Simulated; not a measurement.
# AlC: one candidate of a structure search, part 2 of 3

The task: take a trial cell of AlC to zero force and stress.

DFT PBE, scalar-relativistic, plane waves, PAW. Earlier steps stand in the parts before.

## Step 4: Coarse relaxation

Contents of input.yaml:

```yaml
crystal:
  lattice:
    - [3.37838571, 0.0, 0.0]
    - [0.0, 3.37838571, 0.0]
    - [0.0, 0.0, 4.94577653]
  atoms:
    - { symbol: Al, position: [0.0, 0.0, 0.0] }
    - { symbol: Al, position: [0.5, 0.5, 0.0] }
    - { symbol: C, position: [0.0, 0.5, 0.26561001] }
    - { symbol: C, position: [0.5, 0.0, 0.73438999] }
basis:
  ecutwfc: 420
kpoints:
  mp_grid: { grid: [6, 6, 4] }
hamiltonian:
  xc: pbe
scf:
  occupations: { method: gaussian, width: 0.1 }
  lower_state_search: "off"
output:
  forces: true
  stress: true
  eigenvalues: true
relax:
  adjacent_minimum: "off"
  f_tol: 0.04
  max_steps: 70
  cell: { stress_tol: 0.4 }
```

Launch:

```
$ dft run input.yaml --threads 1 --pin off --max-ram 2560MiB --backend cpu --events-out ev --progress --plain --runs-dir out
```

The program printed:

```text
Warning: RAYON_NUM_THREADS=1 ignored (pool sized by the plan → 1); use --threads N
Engine: dft, aarch64-unknown-linux-gnu
Pseudopotentials: kind: paw
Pseudopotential: Al, paw, valence charge 3, recommended cutoff 420 eV (normal), Al.paw
Pseudopotential: C, paw, valence charge 4, recommended cutoff 420 eV (normal), C.paw
Functional definition: PBE
  parameter kappa = 0.804
  parameter beta = 0.06672455060314922
  exchange = pbe_x(kappa = kappa, mu = beta*pi^2/3)
  correlation = pbe_c(beta = beta)
Crystal: 4 atoms, lattice volume = 56.449 Å³
Basis set: ecut = 420 eV, 1105 PW (Γ), exchange–correlation on 48×48×72 points (8 copies of the dense FFT grid, shifted against one another)
Bands: 11, of which v1, the nominal top of the filled ones, is band 7 counted from 1 (6 counted from 0)
Symmetry: 16 space group operations
Space group: P4/nmm (ITA 129), of the structure as read, at distance tolerance 3.8e-5 Å
k-points: 30 of 144
Non-local potential: Al, projectors of the file, l = 0: 2, l = 1: 2, l = 2: 1
Non-local potential: C, projectors of the file, l = 0: 2, l = 1: 2, l = 2: 1
PAW form: soft (Blöchl's): semilocal exchange-correlation on the pseudo side does not see the compensation charge
PAW one-centre angular grid: Al, 110 points (default); XC on 64 Gauss nodes
PAW one-centre angular grid: C, 110 points (default); XC on 64 Gauss nodes
Initial density: superposition of atomic densities (neutral atoms: chi_scale 0, normalization atom), corrected by the library's trained network
Initial wavefunctions: pseudopotential atomic-orbital guess
Functional: x = pbe(κ = 0.804, μ = 0.2195149727645171), c = pbe(β = 0.06672455060314922)
SCF iter   1: F=—  HF=-1570.140034 eV  |F-HF|=—  |Δ(HF+E_count)|=         —  Δρ=5.32e-3  dr2=9.60e-3  ethr=1.77e-3  ⟨swp⟩=6.2  Hψ=2376  notcnv=0
preconditioner: auto → none  [metal: Δε(μ)=0.078 eV  Ē_g=8.670 eV  σ=0.100 eV  W_gap=0.41  n_scr=6 (ndim 8)  ℏωp=18.5 eV  f_vac=0.000  D(μ)=2.44/eV (n_scr^D=20)  sad-step TF]
SCF iter   2: F=—  HF=-1570.139517 eV  |F-HF|=—  |Δ(HF+E_count)|=   5.16e-4  Δρ=2.87e-3  dr2=2.66e-3  ethr=6.86e-5  ⟨swp⟩=1.2  Hψ=610  notcnv=0
SCF iter   3: F=—  HF=-1570.139760 eV  |F-HF|=—  |Δ(HF+E_count)|=   2.43e-4  Δρ=8.72e-4  dr2=1.20e-3  ethr=1.90e-5  ⟨swp⟩=2.0  Hψ=510  notcnv=0
SCF iter   4: F=—  HF=-1570.139466 eV  |F-HF|=—  |Δ(HF+E_count)|=   2.95e-4  Δρ=1.68e-4  dr2=2.72e-5  ethr=8.55e-6  ⟨swp⟩=2.7  Hψ=461  notcnv=0
SCF iter   5: F=—  HF=-1570.139570 eV  |F-HF|=—  |Δ(HF+E_count)|=   1.04e-4  Δρ=5.80e-5  dr2=5.64e-6  ethr=1.94e-7  ⟨swp⟩=2.3  Hψ=519  notcnv=0
SCF iter   6: F=—  HF=-1570.139569 eV  |F-HF|=—  |Δ(HF+E_count)|=   1.12e-6  Δρ=1.94e-5  dr2=6.08e-7  ethr=4.03e-8  ⟨swp⟩=2.1  Hψ=436  notcnv=0
SCF iter   7: F=-1570.139569 eV  HF=-1570.139569 eV  |F-HF|=1.30e-8  |Δ(HF+E_count)|=   1.30e-7  Δρ=3.15e-6  dr2=1.63e-8  ethr=7.14e-10  ⟨swp⟩=5.7  Hψ=1444  notcnv=0
SCF 1 converged in 7 iterations: F = -1570.139569 eV  dr2 = 1.63e-8
relax step   1: F+E_penalty+E_count = -1570.13956858 eV  Δ(F+E_penalty+E_count) = +0.000e0 eV  max|allowed force component| = 3.229e0 eV/Å  Δτ_max = 0.0000 Å  P = +5.423 GPa  Ω = 56.449 Å³  (7 SCF iters, dr2 threshold 1.00e-7 eV, accepted)
Crystal: 4 atoms, lattice volume = 59.829 Å³
Basis set: ecut = 420 eV, 1171 PW (Γ), exchange–correlation on 48×48×72 points (8 copies of the dense FFT grid, shifted against one another)
Initial density: handed on by an earlier stage of this run
Initial wavefunctions: those handed on with the density
iter 1 solved again at ethr=1.10e-3 eV; its pass at ethr=3.10e-3 eV (dr2=1.54e-1 eV) is discarded
SCF iter   1: F=—  HF=-1571.800950 eV  |F-HF|=—  |Δ(HF+E_count)|=         —  Δρ=2.02e-2  dr2=1.60e-1  ethr=1.10e-3  ⟨swp⟩=1.0  Hψ=2944  notcnv=0
preconditioner: auto → none  [metal: Δε(μ)=0.034 eV  Ē_g=9.057 eV  σ=0.100 eV  W_gap=0.19  n_scr=6 (ndim 8)  ℏωp=18.0 eV  f_vac=0.000  D(μ)=4.18/eV (n_scr^D=40)]
SCF iter   2: F=—  HF=-1571.761112 eV  |F-HF|=—  |Δ(HF+E_count)|=   3.98e-2  Δρ=6.67e-3  dr2=7.83e-3  ethr=1.10e-3  ⟨swp⟩=2.4  Hψ=609  notcnv=0
SCF iter   3: F=—  HF=-1571.761721 eV  |F-HF|=—  |Δ(HF+E_count)|=   6.09e-4  Δρ=2.10e-3  dr2=7.78e-4  ethr=5.59e-5  ⟨swp⟩=2.3  Hψ=540  notcnv=0
SCF iter   4: F=—  HF=-1571.761993 eV  |F-HF|=—  |Δ(HF+E_count)|=   2.72e-4  Δρ=5.54e-4  dr2=1.93e-4  ethr=5.56e-6  ⟨swp⟩=2.2  Hψ=477  notcnv=0
SCF iter   5: F=—  HF=-1571.761843 eV  |F-HF|=—  |Δ(HF+E_count)|=   1.50e-4  Δρ=2.74e-5  dr2=2.98e-7  ethr=1.38e-6  ⟨swp⟩=2.0  Hψ=468  notcnv=0
SCF iter   6: F=-1571.761843 eV  HF=-1571.761843 eV  |F-HF|=6.77e-9  |Δ(HF+E_count)|=   6.91e-8  Δρ=4.73e-6  dr2=9.40e-9  ethr=2.13e-9  ⟨swp⟩=6.7  Hψ=1783  notcnv=0
SCF 2 converged in 6 iterations: F = -1571.761843 eV  dr2 = 9.40e-9
relax step   2: F+E_penalty+E_count = -1571.76184309 eV  Δ(F+E_penalty+E_count) = -1.622e0 eV  max|allowed force component| = 2.422e0 eV/Å  Δτ_max = 0.1487 Å  P = -0.620 GPa  Ω = 59.829 Å³  energy of the carried Pulay correction = -3.794e-3 eV  (6 SCF iters, dr2 threshold 4.00e-7 eV, accepted)
Crystal: 4 atoms, lattice volume = 60.428 Å³
Basis set: ecut = 420 eV, 1207 PW (Γ), exchange–correlation on 48×48×72 points (8 copies of the dense FFT grid, shifted against one another)
iter 1 solved again at ethr=2.56e-3 eV; its pass at ethr=3.10e-3 eV (dr2=3.59e-1 eV) is discarded
SCF iter   1: F=—  HF=-1572.808736 eV  |F-HF|=—  |Δ(HF+E_count)|=         —  Δρ=2.77e-2  dr2=3.69e-1  ethr=2.56e-3  ⟨swp⟩=1.0  Hψ=2934  notcnv=0
preconditioner: auto → none  [metal: Δε(μ)=0.076 eV  Ē_g=9.467 eV  σ=0.100 eV  W_gap=0.40  n_scr=6 (ndim 8)  ℏωp=17.9 eV  f_vac=0.000  D(μ)=2.13/eV (n_scr^D=18)]
SCF iter   2: F=—  HF=-1572.699976 eV  |F-HF|=—  |Δ(HF+E_count)|=   1.09e-1  Δρ=8.08e-3  dr2=1.35e-2  ethr=2.56e-3  ⟨swp⟩=2.5  Hψ=639  notcnv=0
SCF iter   3: F=—  HF=-1572.701230 eV  |F-HF|=—  |Δ(HF+E_count)|=   1.25e-3  Δρ=3.31e-3  dr2=1.58e-3  ethr=9.62e-5  ⟨swp⟩=2.7  Hψ=596  notcnv=0
SCF iter   4: F=—  HF=-1572.701863 eV  |F-HF|=—  |Δ(HF+E_count)|=   6.33e-4  Δρ=9.26e-4  dr2=1.77e-4  ethr=1.13e-5  ⟨swp⟩=2.0  Hψ=484  notcnv=0
SCF iter   5: F=—  HF=-1572.701706 eV  |F-HF|=—  |Δ(HF+E_count)|=   1.57e-4  Δρ=3.35e-5  dr2=4.32e-7  ethr=1.26e-6  ⟨swp⟩=2.0  Hψ=532  notcnv=0
SCF iter   6: F=-1572.701706 eV  HF=-1572.701706 eV  |F-HF|=4.90e-9  |Δ(HF+E_count)|=   2.39e-7  Δρ=5.07e-6  dr2=1.11e-8  ethr=2.86e-9  ⟨swp⟩=6.0  Hψ=1712  notcnv=0
SCF 3 converged in 6 iterations: F = -1572.701706 eV  dr2 = 1.11e-8
relax step   3: F+E_penalty+E_count = -1572.70170608 eV  Δ(F+E_penalty+E_count) = -9.399e-1 eV  max|allowed force component| = 6.656e-1 eV/Å  Δτ_max = 0.1950 Å  P = +1.398 GPa  Ω = 60.428 Å³  energy of the carried Pulay correction = -4.443e-3 eV  (6 SCF iters, dr2 threshold 4.00e-7 eV, accepted)
[... from here on, the SCF cycles and remarks between the steps are left out ...]
relax step   4: F+E_penalty+E_count = -1572.89643009 eV  Δ(F+E_penalty+E_count) = -1.947e-1 eV  max|allowed force component| = 1.921e-1 eV/Å  Δτ_max = 0.0453 Å  P = +0.323 GPa  Ω = 59.267 Å³  energy of the carried Pulay correction = -3.179e-3 eV  (6 SCF iters, dr2 threshold 4.00e-7 eV, accepted)
relax step   5: F+E_penalty+E_count = -1572.98745005 eV  Δ(F+E_penalty+E_count) = -9.102e-2 eV  max|allowed force component| = 1.353e-2 eV/Å  Δτ_max = 0.0019 Å  P = -0.460 GPa  Ω = 57.088 Å³  energy of the carried Pulay correction = -7.344e-4 eV  (6 SCF iters, dr2 threshold 4.00e-7 eV, accepted)
relax step   6: F+E_penalty+E_count = -1573.06353090 eV  Δ(F+E_penalty+E_count) = -7.608e-2 eV  max|allowed force component| = 1.193e-1 eV/Å  Δτ_max = 0.0391 Å  P = -0.180 GPa  Ω = 53.906 Å³  energy of the carried Pulay correction = +3.007e-3 eV  (6 SCF iters, dr2 threshold 4.00e-7 eV, accepted)
relax step   7: F+E_penalty+E_count = -1573.16345852 eV  Δ(F+E_penalty+E_count) = -9.993e-2 eV  max|allowed force component| = 2.972e-1 eV/Å  Δτ_max = 0.0427 Å  P = -0.079 GPa  Ω = 50.819 Å³  energy of the carried Pulay correction = +6.850e-3 eV  (6 SCF iters, dr2 threshold 4.00e-7 eV, accepted)
relax step   8: F+E_penalty+E_count = -1573.27857180 eV  Δ(F+E_penalty+E_count) = -1.151e-1 eV  max|allowed force component| = 2.971e-1 eV/Å  Δτ_max = 0.0476 Å  P = +0.234 GPa  Ω = 47.803 Å³  energy of the carried Pulay correction = +1.082e-2 eV  (6 SCF iters, dr2 threshold 4.00e-7 eV, accepted)
relax step   9: F+E_penalty+E_count = -1573.38724783 eV  Δ(F+E_penalty+E_count) = -1.087e-1 eV  max|allowed force component| = 2.250e-1 eV/Å  Δτ_max = 0.0556 Å  P = +0.434 GPa  Ω = 45.013 Å³  energy of the carried Pulay correction = +1.471e-2 eV  (6 SCF iters, dr2 threshold 4.00e-7 eV, accepted)
relax step  10: F+E_penalty+E_count = -1573.43240089 eV  Δ(F+E_penalty+E_count) = -4.515e-2 eV  max|allowed force component| = 1.972e-1 eV/Å  Δτ_max = 0.0579 Å  P = +1.171 GPa  Ω = 42.354 Å³  energy of the carried Pulay correction = +1.862e-2 eV  (6 SCF iters, dr2 threshold 4.00e-7 eV, accepted)
relax step  11: F+E_penalty+E_count = -1573.42821223 eV  Δ(F+E_penalty+E_count) = +4.189e-3 eV  max|allowed force component| = 9.206e-2 eV/Å  Δτ_max = 0.0117 Å  P = -2.909 GPa  Ω = 44.161 Å³  energy of the carried Pulay correction = +1.594e-2 eV  (6 SCF iters, dr2 threshold 4.00e-7 eV, rejected (line search))
relax step  12: F+E_penalty+E_count = -1573.44345732 eV  Δ(F+E_penalty+E_count) = -1.106e-2 eV  max|allowed force component| = 5.396e-2 eV/Å  Δτ_max = 0.0148 Å  P = -0.098 GPa  Ω = 42.994 Å³  energy of the carried Pulay correction = +1.766e-2 eV  (6 SCF iters, accepted)
relax step  13: F+E_penalty+E_count = -1573.44444339 eV  Δ(F+E_penalty+E_count) = -9.861e-4 eV  max|allowed force component| = 1.792e-3 eV/Å  Δτ_max = 0.0205 Å  P = +0.330 GPa  Ω = 42.705 Å³  energy of the carried Pulay correction = +1.810e-2 eV  (6 SCF iters, dr2 threshold 1.82e-7 eV, accepted)
relax step  14: F+E_penalty+E_count = -1573.44440039 eV  Δ(F+E_penalty+E_count) = +4.300e-5 eV  max|allowed force component| = 3.037e-3 eV/Å  Δτ_max = 0.0023 Å  P = -0.055 GPa  Ω = 42.804 Å³  energy of the carried Pulay correction = +1.795e-2 eV  (6 SCF iters, dr2 threshold 4.00e-7 eV, accepted)
relax step  15: F+E_penalty+E_count = -1573.49202879 eV  Δ(F+E_penalty+E_count) = -4.763e-2 eV  max|allowed force component| = 9.644e-3 eV/Å  Δτ_max = 0.0000 Å  P = +1.049 GPa  Ω = 42.804 Å³  stress off target by 1.66e0 GPa  SCF on the basis re-selected at this cell (its energy is not comparable with the rows above)  (6 SCF iters)
relax step  16: F+E_penalty+E_count = -1573.49333298 eV  Δ(F+E_penalty+E_count) = -1.304e-3 eV  max|allowed force component| = 9.199e-4 eV/Å  Δτ_max = 0.0106 Å  P = +0.055 GPa  Ω = 43.054 Å³  energy of the carried Pulay correction = -4.653e-4 eV  (6 SCF iters, dr2 threshold 4.00e-7 eV, accepted)
iter 1 solved again at ethr=3.28e-8 eV; its pass at ethr=3.10e-3 eV (dr2=4.59e-6 eV) is discarded
SCF iter   1: F=—  HF=-1573.493761 eV  |F-HF|=—  |Δ(HF+E_count)|=         —  Δρ=2.84e-5  dr2=5.23e-8  ethr=3.28e-8  ⟨swp⟩=2.9  Hψ=3084  notcnv=0
preconditioner: auto → none  [metal: Δε(μ)=0.029 eV  Ē_g=9.753 eV  σ=0.100 eV  W_gap=0.16  n_scr=6 (ndim 8)  ℏωp=21.2 eV  f_vac=0.000  D(μ)=2.77/eV (n_scr^D=30)]
SCF iter   2: F=—  HF=-1573.493814 eV  |F-HF|=—  |Δ(HF+E_count)|=   5.36e-5  Δρ=1.40e-5  dr2=9.93e-9  ethr=3.73e-10  ⟨swp⟩=2.1  Hψ=535  notcnv=0
iter 3 did not close the SCF: its close was put off for the readings that it lacked (scf_convergence_deferred on its scf_iter line)
SCF iter   3: F=-1573.493814 eV  HF=-1573.493814 eV  |F-HF|=1.84e-9  |Δ(HF+E_count)|=   4.81e-8  Δρ=2.79e-6  dr2=5.06e-10  ethr=7.09e-11  ⟨swp⟩=2.8  Hψ=570  notcnv=0
iter 4 did not close the SCF: its close was put off for the readings that it lacked (scf_convergence_deferred on its scf_iter line)
SCF iter   4: F=-1573.493814 eV  HF=-1573.493814 eV  |F-HF|=6.37e-12  |Δ(HF+E_count)|=   1.97e-9  Δρ=2.35e-7  dr2=1.12e-11  ethr=3.61e-12  ⟨swp⟩=2.0  Hψ=539  notcnv=0
iter 5 did not close the SCF: its close was put off for the readings that it lacked (scf_convergence_deferred on its scf_iter line)
SCF iter   5: F=-1573.493814 eV  HF=-1573.493814 eV  |F-HF|=2.27e-13  |Δ(HF+E_count)|=  8.64e-12  Δρ=3.40e-8  dr2=3.53e-13  ethr=1.00e-12  ⟨swp⟩=1.0  Hψ=330  notcnv=0
iter 6 did not close the SCF: its close was put off for the readings that it lacked (scf_convergence_deferred on its scf_iter line)
SCF iter   6: F=-1573.493814 eV  HF=-1573.493814 eV  |F-HF|=0.00e0  |Δ(HF+E_count)|=  2.27e-13  Δρ=6.28e-9  dr2=2.50e-14  ethr=1.00e-12  ⟨swp⟩=1.0  Hψ=330  notcnv=0
SCF iter   7: F=-1573.493814 eV  HF=-1573.493814 eV  |F-HF|=4.55e-13  |Δ(HF+E_count)|=  6.82e-13  Δρ=1.87e-9  dr2=1.11e-15  ethr=1.00e-12  ⟨swp⟩=1.1  Hψ=811  notcnv=0
SCF 17 converged in 7 iterations: F = -1573.493814 eV  dr2 = 1.11e-15
relax step  17: F+E_penalty+E_count = -1573.49381439 eV  Δ(F+E_penalty+E_count) = -4.814e-4 eV  max|allowed force component| = 1.040e-3 eV/Å  Δτ_max = 0.0000 Å  P = +0.072 GPa  Ω = 43.054 Å³  stress off target by 1.14e-1 GPa  SCF on the basis re-selected at this cell (its energy is not comparable with the rows above)  (7 SCF iters)
basis re-selected at this cell: Δ(F+E_penalty+E_count) = -4.814e-4 eV, ΔP = +0.016 GPa vs the last step (what re-selecting the basis moved, of the pressure what is left beyond the Pulay correction that the steps carried, after the strain that the cell walked since its last selection, with what the two solves' SCF thresholds leave and, on support functions, any second-order correction that the steps lacked; it is no measure of the basis error at this ecutwfc). This SCF's stress stands 1.14e-1 GPa from its target on what of the cell is left free (relax.cell.stress_tol is 4.00e-1 GPa) and its largest allowed force component is 1.04e-3 eV/Å (relax.f_tol is 4.00e-2 eV/Å): within both
SCF converged after 7 iterations
Free energy (F): -1573.493814 eV
Harris-Foulkes:  -1573.493814 eV  (|F-HF|=4.55e-13)
Internal energy: -1573.479968 eV  (E = F + TS)
E sigma→0 (E₀):  -1573.486891 eV
Entropy (-TS):   -0.013846 eV (-3.462 meV/atom)
Fermi energy:    8.365149 eV
--- Per-component energies (eV) ---
  E_band       = 43.971898
  E_kinetic    = 223.253642
  E_local      = -164.789139  (includes V_loc(G=0)·N_el)
  E_nonlocal   = 73.944452
  E_hartree    = 54.200421
  E_xc         = -176.222619
  E_vxc        = -177.883681  (∫ρ·V_xc dr)
  E_paw        = -1131.917568  (= ΣΔE_a)
  E_vpaw       = -18.954229  (= ΣTr[D̂ρ^β])
  E_aug_tail   = 0.000010  (compensation charges beyond the density's cutoff)
  E_ewald      = -451.949167
  E_smearing   = -0.013846  (= −TS)
  E_closure    = 0.000000  (closes the sum)
  Σ components = -1573.493814   (vs F -1573.493814, Δ=0.00e0)
--- Forces (eV/Å), atoms counted from 1 ---
  atom   1  Al     0.00000000     0.00000000     0.00000000
  atom   2  Al     0.00000000     0.00000000    -0.00000000
  atom   3  C      0.00000000     0.00000000    -0.00104013
  atom   4  C      0.00000000     0.00000000     0.00104013
  max |Σ_I F_I| component: 0.00e0 eV/Å
--- Stress (GPa, compression-positive) ---
        0.113629       0.000000       0.000000
        0.000000       0.113629       0.000000
        0.000000       0.000000      -0.012273
  P = ⅓ Tr σ = 0.0717 GPa (0.717 kbar)
--- Band table (eV; the first three rows and the last of 30) ---
  k-point 0: bands = ["-5.5693", "-0.3202", "3.3255", "3.3255", "8.3705", "8.4025", "8.4025", "8.5795", "11.0618", "13.2533", "14.2799"]
  k-point 1: bands = ["-4.7005", "-0.2473", "4.0876", "4.0876", "5.3201", "8.1515", "8.1515", "8.6077", "9.3966", "14.4647", "16.3999"]
  k-point 2: bands = ["-2.9256", "-1.4498", "4.3655", "5.5140", "5.5140", "6.1676", "7.0591", "7.0591", "11.4725", "14.0268", "15.7993"]
  k-point 29: bands = ["-1.0192", "-1.0192", "3.7707", "3.7707", "4.6015", "4.6015", "4.8664", "4.8664", "14.6598", "14.6598", "17.9493"]
--- Relaxed structure (15 steps of the walk, 14 accepted, 2 SCFs on fresh bases) ---
  F+E_penalty+E_count = -1573.49381439 eV   max|allowed force component| = 1.040e-3 eV/Å   (the final SCF, on the basis selected at the relaxed cell)
  cell:  # Å, volume = 43.0538 Å³
    - [3.85220796822004, 3.8587514054335876e-33, 0.0]
    - [3.8587514054335876e-33, 3.85220796822004, 0.0]
    - [0.0, 0.0, 2.9012950654321066]
  atoms:
    - { symbol: Al, position: [-2.239377706192181e-35, 6.471787653072493e-37, 1.3810720410084272e-18] }
    - { symbol: Al, position: [0.5, 0.5, 1.3810720410084268e-18] }
    - { symbol: C, position: [2.908824988155033e-36, 0.5, 0.24099203197263558] }
    - { symbol: C, position: [0.5, -1.078631275512097e-36, 0.7590079680273647] }
```

Run time: 21 s. Hardware: 1 thread of Arm Neoverse V2, shared host; peak memory 0.3 GiB.

Step by step:

```
step  energy from step 1 (eV/cell)  largest force component (eV/Å)  pressure (GPa)  volume (Å³)
   1                        0.0000                          3.2293            5.42        56.45
   2                       -1.6223                          2.4223           -0.62        59.83
   3                       -2.5621                          0.6656            1.40        60.43
   4                       -2.7569                          0.1921            0.32        59.27
   5                       -2.8479                          0.0135           -0.46        57.09
   6                       -2.9240                          0.1193           -0.18        53.91
   7                       -3.0239                          0.2972           -0.08        50.82
   8                       -3.1390                          0.2971            0.23        47.80
   9                       -3.2477                          0.2250            0.43        45.01
  10                       -3.2928                          0.1973            1.17        42.35
  11                       -3.2886                          0.0921           -2.91        44.16
  12                       -3.3039                          0.0540           -0.10        42.99
  13                       -3.3049                          0.0018            0.33        42.70
  14                       -3.3048                          0.0030           -0.06        42.80
  15                       -3.3525                          0.0096            1.05        42.80
  16                       -3.3538                          0.0009            0.06        43.05
  17                       -3.3542                          0.0010            0.07        43.05
```

Step 1 is the start. Steps 15, 17 each repeat the geometry before them on a plane-wave basis chosen anew, so the energy can jump there without any move. Step 11 was tried and not accepted.

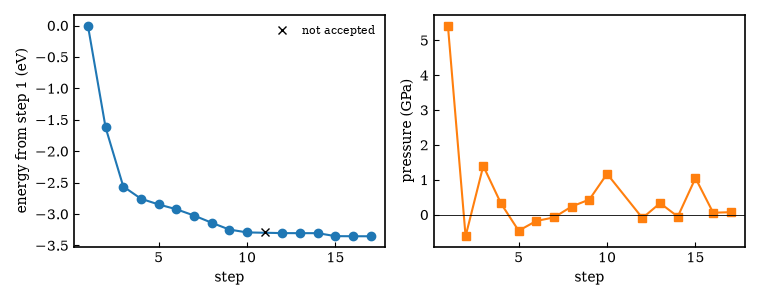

Energy and pressure along the relaxation.

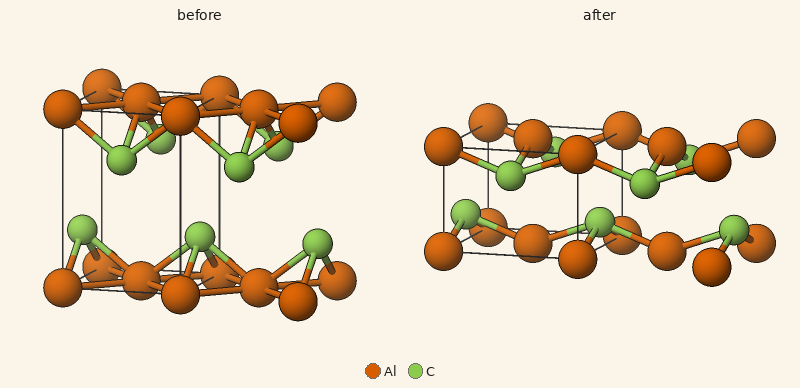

The structure before (left) and after (right) the relaxation, drawn at the same scale.

|  | before | after | change |
| --- | --- | --- | --- |
| a (Å) | 3.378 | 3.852 | +14.0 % |
| b (Å) | 3.378 | 3.852 | +14.0 % |
| c (Å) | 4.946 | 2.901 | -41.3 % |
| volume (Å³/atom) | 14.11 | 10.76 | -23.7 % |
| shortest distance (Å) | 2.140 | 2.049 | -4.2 % |
| space group (0.01 Å) | P4/nmm | P4/nmm | same |

The run keeps the 16 symmetry operations of the start, so it could not have lowered the symmetry.

## Step 5: Coarse relaxation, continued

The end of the coarse run is made exact in the group found at a tolerance of 0.06 Å and reduced to its primitive cell.

Contents of input.yaml:

```yaml
crystal:
  lattice:
    - [3.8522079682, 0.0, 0.0]
    - [0.0, 3.8522079682, 0.0]
    - [0.0, 0.0, 2.9012950654]
  atoms:
    - { symbol: Al, position: [0.0, 0.0, 0.0] }
    - { symbol: Al, position: [0.5, 0.5, 0.0] }
    - { symbol: C, position: [0.0, 0.5, 0.240992032] }
    - { symbol: C, position: [0.5, 0.0, 0.759007968] }
basis:
  ecutwfc: 420
kpoints:
  mp_grid: { grid: [4, 4, 6] }
hamiltonian:
  xc: pbe
scf:
  occupations: { method: gaussian, width: 0.1 }
  lower_state_search: "off"
output:
  forces: true
  stress: true
  eigenvalues: true
relax:
  adjacent_minimum: "off"
  f_tol: 0.04
  max_steps: 70
  cell: { stress_tol: 0.4 }
```

Launch:

```
$ dft run input.yaml --threads 1 --pin off --max-ram 2560MiB --backend cpu --events-out ev --progress --plain --runs-dir out
```

The program printed (excerpt; [...] marks lines left out):

```text
[...]
relax step   3: F+E_penalty+E_count = -1573.47058732 eV  Δ(F+E_penalty+E_count) = -4.368e-4 eV  max|allowed force component| = 1.469e-2 eV/Å  Δτ_max = 0.0000 Å  P = -0.016 GPa  Ω = 43.285 Å³  stress off target by 5.06e-2 GPa  SCF on the basis re-selected at this cell (its energy is not [...]
SCF converged after 7 iterations
Free energy (F): -1573.470587 eV
[...]
E sigma→0 (E₀):  -1573.463345 eV
[...]
  cell:  # Å, volume = 43.2848 Å³
    - [3.8565581835097458, 0.0, 0.0]
    - [0.0, 3.8565581835097458, 0.0]
    - [0.0, 0.0, 2.9102866217489956]
  atoms:
    - { symbol: Al, position: [-1.562358814968746e-36, 0.0, 0.0] }
    - { symbol: Al, position: [0.5000000000000001, 0.5000000000000001, 0.0] }
    - { symbol: C, position: [1.562358814968746e-36, 0.5000000000000001, 0.23844707942582213] }
    - { symbol: C, position: [0.5000000000000001, 0.0, 0.761552920574178] }
```

Run time: 2.7 s. Hardware: 1 thread of Arm Neoverse V2, shared host; peak memory 0.28 GiB.

(Continued in part 3 of 3.)
